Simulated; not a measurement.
# CaO/NaF: band offsets and transmission through a thin layer, part 2 of 5

Aim: the band alignment of CaO/NaF and what a thin layer of the second crystal passes. The lead is CaO rock salt(001) and the layer set into it NaF rock salt(001), on a common net of side 3.369 Å (-1.4 % and +1.4 % against typed lattice constants near PBE's). Layer spacings come from each crystal relaxed along the normal on that net, and the joins take the mean spacing. The first steps treat the bulk crystals alone.

PBE DFT, plane waves, PAW files (the session's first sound run).

So far. Step 3 (Band edges, strain -0.0136, crystal CaO rock salt(001)): The searched edges give 3.62 eV, as on the mesh.

### Step 5. The bulk crystal and its band edges, strain 0.0137, crystal NaF rock salt(001)

The band edges of the next crystal.

Input file input.yaml:

```yaml
crystal:
  lattice:
    - [3.369, 0.0, 0.0]
    - [0.0, 3.369, 0.0]
    - [0.0, 0.0, 4.6691696358]
  atoms:
    - { symbol: F, position: [0.0, 0.0, 0.0] }
    - { symbol: Na, position: [0.5, 0.5, 0.0] }
    - { symbol: F, position: [0.5, 0.5, 0.5] }
    - { symbol: Na, position: [0.0, 0.0, 0.5] }
kpoints:
  mp_grid: { grid: [8, 8, 6] }
  band_path: { path: [VBM, CBM], npoints: 24 }
scf:
  occupations: { method: fixed }
  max_iter: 120
hamiltonian:
  xc: pbe
output:
  eigenvalues: true
checkpoint:
  write: NaF.run
  compress: false
  write_wavefunctions: false
```

Started as:

```sh
$ dft run input.yaml --threads 4 --pin off --max-ram 10240MiB --backend cpu --events-out ev --progress --plain --runs-dir out
```

Numbers of over 12 decimals in the logs are rounded to 6 here.

The log of the run:

```text
[...]
Crystal: 4 atoms, lattice volume = 52.996 Å³
Basis set: ecut = 420 eV, 1039 PW (Γ)
Bands: 20, of which v1, the nominal top of the filled ones, is band 16 counted from 1 (15 counted from 0)
Symmetry: 32 space group operations
[...]
k-points: 60 of 384
[...]
SCF iter   1: F=—  HF=-4594.857533 eV  |F-HF|=—  |Δ(HF+E_count)|=         —  Δρ=5.14e-4  dr2=5.16e-5  ethr=1.77e-3  ⟨swp⟩=4.4  Hψ=4693  notcnv=0  defer=111
[...]
SCF iter   6: F=-4594.856902 eV  HF=-4594.856902 eV  |F-HF|=1.20e-10  |Δ(HF+E_count)|=   5.45e-9  Δρ=1.68e-6  dr2=4.84e-10  ethr=4.73e-11  ⟨swp⟩=4.1  Hψ=4772  notcnv=0
SCF 1 converged in 6 iterations: F = -4594.856902 eV  dr2 = 4.84e-10
[...]
SCF converged after 6 iterations
Free energy (F): -4594.856902 eV
[...]
Internal energy: -4594.856902 eV  (E = F + TS)
E sigma→0 (E₀):  -4594.856902 eV
Fermi energy:    0.570997 eV
[...]
--- Band table (eV; the first three rows and the last of 60) ---
  k-point 0: bands = [... 12 lower, 0.1755, 0.5652, 0.5710, 0.5710, 6.5551, 13.3911, 13.5416, 13.6424]
  k-point 1: bands = [... 12 lower, 0.1996, 0.4106, 0.5419, 0.5419, 6.8776, 11.8602, 13.7292, 15.2898]
  k-point 2: bands = [... 12 lower, 0.2674, 0.2674, 0.4645, 0.4645, 7.7309, 10.3215, 14.2909, 16.5027]
  k-point 59: bands = [... 12 lower, -0.2268, -0.2268, 0.0291, 0.0291, 13.3401, 13.3401, 13.3401, 13.3401]
```

Wall time 1.2 s (4 threads of Arm Neoverse V2, shared host); peak memory 0.32 GiB.

This step gave:

```yaml
free_energy: -4594.8569 eV
fermi_energy: 0.5710 eV
gap_on_the_k_mesh: 5.984 eV
gap_on_path: 5.984 eV, by band count; negative where bands overlap
edge_places_on_path: 0, 0 1/A along the path
```

Levels at VBM (eV): -1.16, -0.40, -0.40, -0.01, 0.00, 0.00, 5.98.

The searched edges give 5.98 eV, as on the mesh.

### Step 6. Transmission through the layer, stack CaO 8 / NaF 2, barrier thickness 4.72 Å

This step: PBE DFT, plane waves, PAW files; ballistic transmission by layer matching, the first crystal as both leads.

System of this step: CaO (8) / NaF (2). The cell holds 20 atoms: 8 O, 8 Ca, 2 F and 2 Na. Cell: a = 3.369 Å, b = 3.369 Å, c = 24.155 Å, α = 90.0°, β = 90.0°, γ = 90.0°. Regions: 0: CaO, 16 atoms (8 O and 8 Ca); 1: NaF, 4 atoms (2 F and 2 Na). The structure's axis is c.

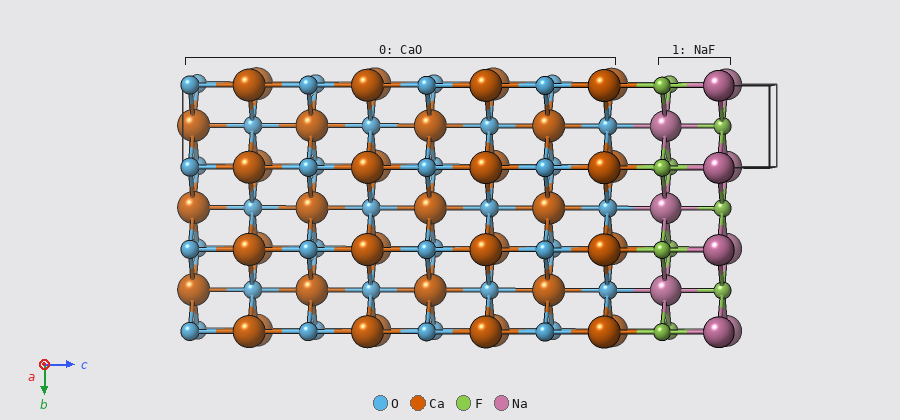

The cell of this step (oxygen blue, calcium orange, fluorine green, sodium pink). 1×3×1 cells are drawn. Some periodic images of atoms are drawn too.

The layer is set into the first crystal, whose middle serves as both leads. T(E) is solved over a window about the lead's gap, at the wavevectors (0, 0) and (0.5, 0.5).

Input file input.yaml:

```yaml
crystal:
  lattice:
    - [3.369, 0.0, 0.0]
    - [0.0, 3.369, 0.0]
    - [0.0, 0.0, 24.1546527614]
  atoms:
    - { symbol: O, position: [0.0, 0.0, 0.0] }
    - { symbol: Ca, position: [0.5, 0.5, 0.0] }
    - { symbol: O, position: [0.5, 0.5, 0.1008371105] }
    - { symbol: Ca, position: [0.0, 0.0, 0.1008371105] }
    - { symbol: O, position: [0.0, 0.0, 0.2016742211] }
    - { symbol: Ca, position: [0.5, 0.5, 0.2016742211] }
    - { symbol: O, position: [0.5, 0.5, 0.3025113316] }
    - { symbol: Ca, position: [0.0, 0.0, 0.3025113316] }
    - { symbol: O, position: [0.0, 0.0, 0.4033484422] }
    - { symbol: Ca, position: [0.5, 0.5, 0.4033484422] }
    - { symbol: O, position: [0.5, 0.5, 0.5041855527] }
    - { symbol: Ca, position: [0.0, 0.0, 0.5041855527] }
    - { symbol: O, position: [0.0, 0.0, 0.6050226633] }
    - { symbol: Ca, position: [0.5, 0.5, 0.6050226633] }
    - { symbol: O, position: [0.5, 0.5, 0.7058597738] }
    - { symbol: Ca, position: [0.0, 0.0, 0.7058597738] }
    - { symbol: F, position: [0.0, 0.0, 0.804604108] }
    - { symbol: Na, position: [0.5, 0.5, 0.804604108] }
    - { symbol: F, position: [0.5, 0.5, 0.9012556658] }
    - { symbol: Na, position: [0.0, 0.0, 0.9012556658] }
kpoints:
  mp_grid: { grid: [8, 8, 1] }
scf:
  occupations: { method: fixed }
  max_iter: 120
hamiltonian:
  xc: pbe
output:
  eigenvalues: true
  transmission:
    leads: [[6, 8]]
    kpoints: [[0.0, 0.0], [0.5, 0.5]]
    e_range: [-1.5, 5.6]
    de: 0.09
  write_potential: true
  write_density: true
  volumetric_format: npy
```

The log of the run:

```text
[...]
Crystal: 20 atoms, lattice volume = 274.159 Å³
Basis set: ecut = 420 eV, 5369 PW (Γ)
Bands: 100, of which v1, the nominal top of the filled ones, is band 80 counted from 1 (79 counted from 0)
Symmetry: 16 space group operations
[...]
k-points: 15 of 64
[...]
SCF iter   1: F=—  HF=-23696.399346 eV  |F-HF|=—  |Δ(HF+E_count)|=         —  Δρ=8.84e-4  dr2=1.23e-2  ethr=1.77e-3  ⟨swp⟩=5.3  Hψ=5540  notcnv=0  defer=253
[...]
SCF iter   8: F=-23696.397634 eV  HF=-23696.397634 eV  |F-HF|=7.54e-8  |Δ(HF+E_count)|=   1.18e-7  Δρ=6.40e-6  dr2=9.29e-8  ethr=6.25e-11  ⟨swp⟩=18.5  Hψ=8179  notcnv=0
SCF 1 converged in 8 iterations: F = -23696.397634 eV  dr2 = 9.29e-8
[...]
transmission: 8 of 80 steps passed
transmission: 16 of 80 steps passed
[...]
transmission: 80 of 80 steps passed
SCF converged after 8 iterations
Free energy (F): -23696.397634 eV
[...]
Internal energy: -23696.397634 eV  (E = F + TS)
E sigma→0 (E₀):  -23696.397634 eV
Fermi energy:    7.005188 eV
[...]
--- Band table (eV; the first three rows and the last of 15) ---
  k-point 0: bands = [... 76 lower, 6.9831, 6.9831, 7.0052, 7.0052, 10.5880, 10.7378, 10.8962, 11.1454, ... 16 higher]
  k-point 1: bands = [... 76 lower, 6.7422, 6.7909, 6.8067, 6.8236, 10.9008, 11.1764, 11.3228, 11.5519, ... 16 higher]
  k-point 2: bands = [... 76 lower, 6.4030, 6.4208, 6.4282, 6.5868, 11.6823, 12.2436, 12.3616, 12.5421, ... 16 higher]
  k-point 14: bands = [... 76 lower, 6.5360, 6.5360, 6.5788, 6.5788, 10.7663, 10.7663, 11.1910, 11.1910, ... 16 higher]
--- Transmission ---
  basis      : 97 plane waves across, 40 finite elements along
  points     : 2, as listed
  energies   : 79 from -1.500000 to 5.520000 eV about the Fermi level, 0.090000 eV apart; the leads are filled to 1.791411 eV, and channels, transmission and decay are at 1.830000 eV
  crystal 0  : O1Ca1, at the sites [6, 8], period 2.4357 Å, over 19.49 Å; its Hamiltonian steps by up to 1.0 meV
    offset         : up to 0.0000 Å between an atom of the period and one for which it stands
    channels       : 0.000000e0 a spin
    conductance    : none, the energies end too early or step too widely for 300 K: set another output.transmission.e_range or a lower de, or, where they end at an eighth of basis.ecutwfc, a higher one
    slowest decay  : 0.2988 /Å at (0.0000, 0.0000)
  junction   : crystal 0 to crystal 0, 8.75 to 30.47 Å
    transmission   : 0.000000e0 a spin
[...]
```

It took 9.3 s on 4 threads; peak memory 0.95 GiB; 36 s of CPU time.

Numbers from this step:

```
free energy                                     : -23696.3976 eV
Fermi energy                                    : 7.005 eV
gap on the k-mesh                               : 3.583 eV
potential step in the lower lead                : 1 meV
slowest decay in the lead, at its filling level : 0.2988 Å⁻¹
```

One spin. Transmission, mean over the listed wavevectors against energy, zero at the highest filled level on the SCF mesh:

```
energy (eV)  transmission, mean over the listed wavevectors
     -1.500                                         0.00375
     -0.960                                          0.0243
     -0.510                                          0.0199
      0.030                                               0
      0.480                                               0
      1.020                                               0
      1.470                                               0
      2.010                                               0
      2.460                                               0
      3.000                                               0
      3.540                                               0
      3.990                                          2.0e-4
      4.530                                          3.8e-4
      4.980                                           0.500
      5.520                                           0.475
```

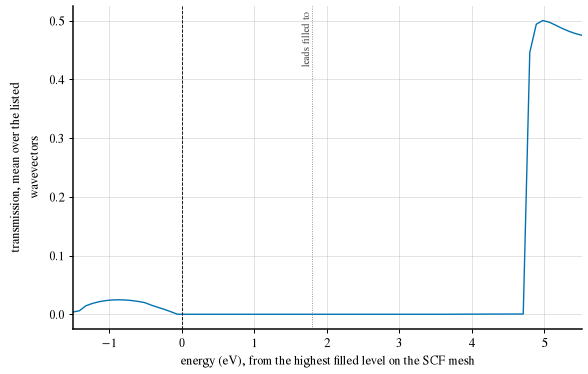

Transmission, mean over the listed wavevectors, plotted against energy.

Lower lead, k parallel (0, 0); values up to 1.5 1/Å, a degenerate pair printed once or twice; energies at which all values exceed this have no row. The Im kz of the slowest decaying states by energy, zero at the highest filled level on the SCF mesh:

```
energy (eV)  decay 1 (Å⁻¹)  decay 2 (Å⁻¹)  decay 3 (Å⁻¹)  decay 4 (Å⁻¹)
      -0.96          0.328          0.791           1.23              -
       0.03         0.0892          0.168          0.487          0.806
       1.02          0.261          0.554          0.589          0.951
       2.01          0.302          0.589          0.637          0.765
       3.00          0.293          0.497          0.604          0.617
       3.99          0.226          0.555          0.604          0.914
       4.98          0.445          0.590          0.733           1.06
```

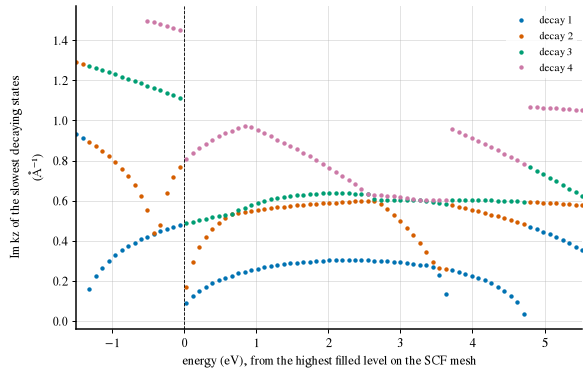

Im kz of the slowest decaying states against energy.

Lower lead, k parallel (0, 0). Table of Re kz of states that move upwards by energy, zero at the highest filled level on the SCF mesh:

```
energy (eV)  channel 1 (Å⁻¹)  channel 2 (Å⁻¹)  channel 3 (Å⁻¹)
     -1.500           -0.534             1.10                -
     -0.960           -0.351                -                -
     -0.510           -0.224                -                -
      0.030                -                -                -
      0.480                -                -                -
      1.020                -                -                -
      1.470                -                -                -
      2.010                -                -                -
      2.460                -                -                -
      3.000                -                -                -
      3.540                -                -                -
      3.990           -0.943                -                -
      4.530           -0.703                -                -
      4.980           -0.546            0.160                -
      5.520           -0.364            0.314                -
```

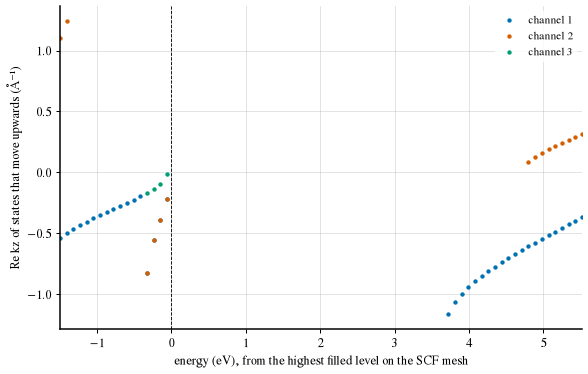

Re kz of states that move upwards against energy.

Lower lead, k parallel (0.5, 0.5); values up to 1.5 1/Å, a degenerate pair printed once or twice; energies at which all values exceed this have no row. Table of Im kz of the slowest decaying states by energy, zero at the highest filled level on the SCF mesh:

```
energy (eV)  decay 1 (Å⁻¹)  decay 2 (Å⁻¹)  decay 3 (Å⁻¹)
     -1.500          0.220          0.667              -
     -0.960          0.931              -              -
     -0.510           1.03              -              -
      0.030          0.266          0.306           1.10
      0.480          0.344          0.379           1.13
      1.020          0.400          0.406           1.16
      1.470          0.402          0.430           1.18
      2.010          0.375          0.454           1.19
      2.460          0.333          0.467           1.19
      3.000          0.255          0.476           1.20
      3.540         0.0901          0.478           1.20
      3.990          0.475           1.19              -
      4.530          0.467           1.19           1.46
      4.980          0.456           1.18           1.41
      5.520          0.437           1.17           1.33
```

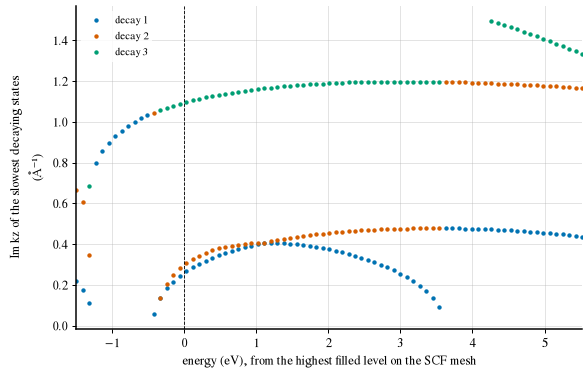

Im kz of the slowest decaying states against energy.

At the listed wavevectors the lead's channels close after -0.06 eV and open again at +3.63 eV (grid energies). At +3.83 eV, 0.2 eV over the upper of these grid energies, the mean transmission is 1.2e-4, and at -0.26 eV it is 0.0092. In the worse lead the potential repeats within 1 meV, which the program lets pass.

[end of part 2 of 5]

[Logs are printed without paths, hosts, clocks, repeated set-up lines and the standing remarks that a program may print on its own settings, such as how far it seeks lower states.]

[Hosts, paths, dates, database ids (printed as entryN), source tags and the programs' standing remarks are cut or masked in the printed files.]
